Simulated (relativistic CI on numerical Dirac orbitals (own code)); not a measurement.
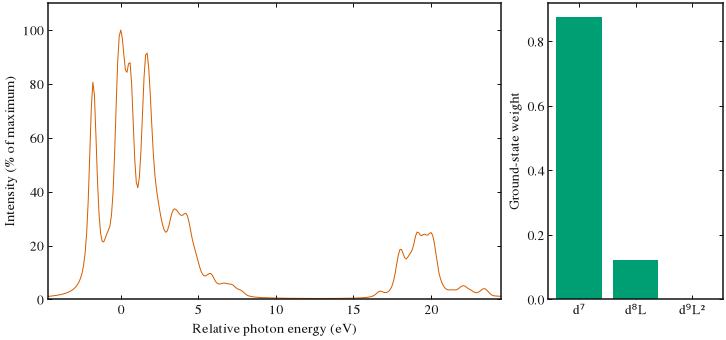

L₂,₃ X-ray absorption of nominal Ni³⁺ (d⁷) with Δ = 2.5, U_dd = 6.9, U_pd = 9.6, 10Dq = 1.55 (ligand 1.2), V(eg) = 1.25, V(t2g) = −0.63 eV, final-state hopping scaled by 1. Charge-transfer multiplet model of a cubic metal–ligand cluster, up to 2 ligand holes (L), atomic integrals computed for Dirac–Coulomb–Breit ions and scaled by 0.9, 20 K, Voigt broadening (Lorentzian 0.4 eV, Gaussian 0.3 eV). Energies are counted from the highest peak in the lower part of the range.

> Describe the spectrum and the ground state.

The main maxima lie at −1.8 eV (81), 0.0 eV (100), 0.6 eV (88), 1.7 eV (91), 3.5 eV (34), 4.2 eV (32), 5.8 eV (10), 18.0 eV (19), 19.1 eV (25) and 20.0 eV (25), heights in % of the largest. The features below about 13 eV belong to the L₃ edge, those above mostly to the L₂ edge. The ground state is 87 % d⁷ and 12 % d⁸L, with 7.13 d electrons and S = 1.50.
